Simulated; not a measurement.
# Structure: Graphene 4 layers (ABC stacking)

Graphene 4 layers (ABC stacking); a = 2.465 Å in the plane. This is the relaxed structure, by PBE with D3(BJ) dispersion.

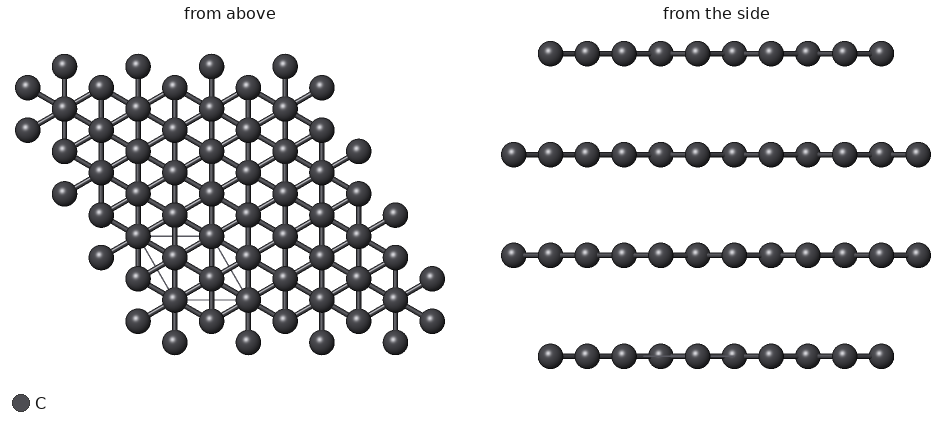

Four layers lie on one another. The gap between them, from the highest nuclei of one to the lowest of the next, measures 3.37 or 3.38 Å, and no bonds cross it. The closest atoms on its two sides are 3.38 Å apart. Each C has three C neighbours, 1.42 Å away, in a flat triangle.

Cost of the run (cell relaxation, PBE-D3(BJ), C, 8 atoms, k-mesh 18×18×1, cutoff 420 eV): 23 s of wall time on 4 threads of Arm Neoverse V2, shared host.
